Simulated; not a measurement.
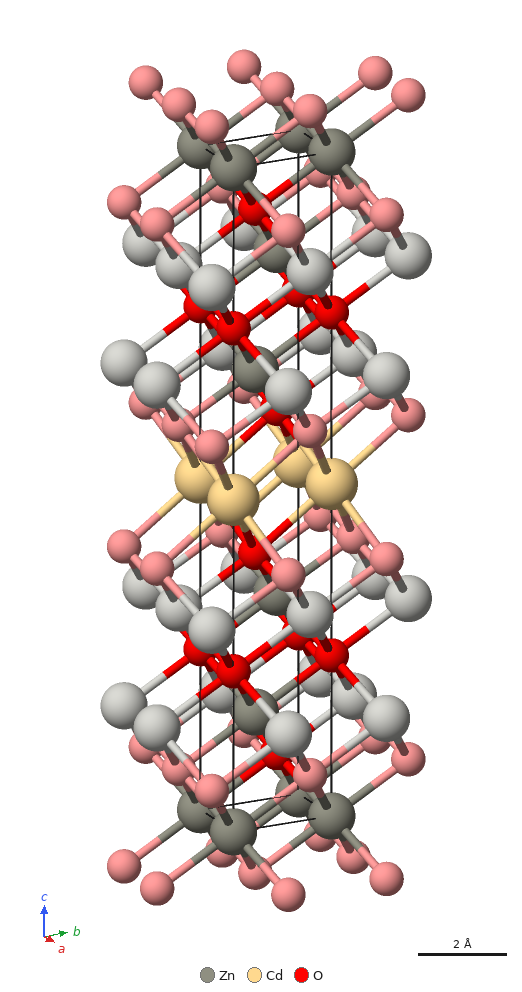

We look at a ball-and-stick model of the crystal slightly off an axis. The conventional unit cell is outlined; an atom on or near a face, edge or corner is repeated at each equivalent position. Neighbours across the faces are drawn wherever a bond reaches them, in fainter colours.

Zn5CdO6, space group P-3m1 (No. 164), a = 3.107 Å, b = 3.107 Å, c = 15.327 Å, α = 90.00°, β = 90.00°, γ = 120.00°. Origin of the cell: a structure type filled with these elements by a generator (whether the compound takes this form wasn't checked). Earlier steps of the study may have refined or changed the cell and positions. It was run through an electronic-structure code as a DFT input.

This one geometry was computed with an electronic-structure code (DFT, plane waves, PAW) at three levels of theory: PBE, PBEsol and r2SCAN.

Which level gives the highest pressure at this volume, and what does that say about its equilibrium volume?

Highest: PBE (0.0 GPa), which points to the largest equilibrium volume. Lowest, with the smallest volume: PBEsol (-7.4 GPa) and r2SCAN (-7.1 GPa). Levels within 0.5 GPa of each other can't be told apart.

How does the band gap change with the level of theory?

PBEsol: a gap of 0.28 eV, indirect; PBE: a gap of 0.36 eV, indirect; r2SCAN: a gap of 0.91 eV, indirect.

Collect the results in a table.

| level | cutoff (eV) | k-mesh of the run's cell | gap (eV) | pressure (GPa) |
| --- | --- | --- | --- | --- |
| PBE | 420 | 12×12×4 | 0.36 | 0.0 |
| PBEsol | 420 | 12×12×4 | 0.28 | -7.4 |
| r2SCAN | 500 | 12×12×4 | 0.91 | -7.1 |

Gaps are taken on the k-mesh, the band path or extra points of each run.

Wall-clock times with 12 atoms in the input: PBE single point, 6.1 min; PBEsol single point, 6.2 min; r2SCAN single point, 9.1 min. They ran on one thread of Intel Xeon at 2.5 GHz (Skylake/Cascade Lake). Launch command: `dft run input.yaml --threads 1 --pin off --max-ram 2560MiB --backend cpu --events-out ev --progress --plain --runs-dir out`. This isn't a like-for-like benchmark. The hosts were shared, so the times are rough. The program was a development build.
